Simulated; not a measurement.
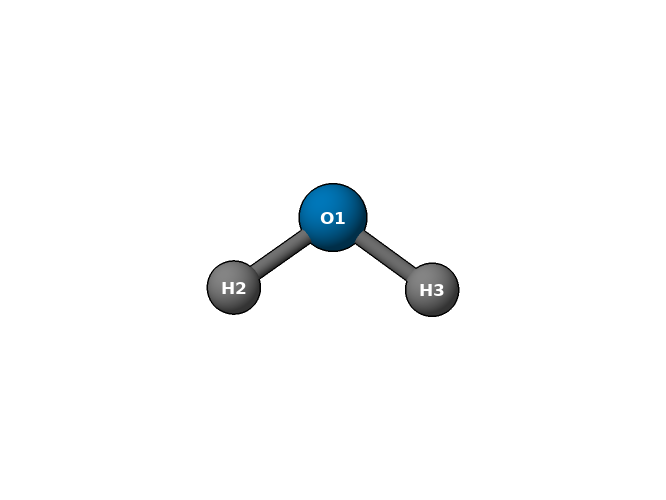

Atoms carry their numbers in the input. Computed geometry: PBE0-D4/def2-TZVP optimisation.

Estimate the angles H2–O1–H3.

```
   angle  degrees
H2–O1–H3    105.1
```

Time and hardware: the PBE0-D4/def2-TZVP relaxation behind this (3 atoms in its input) took 0.55 s on 4 threads of Arm Neoverse V1. The host was shared with other jobs. The program was a development build.
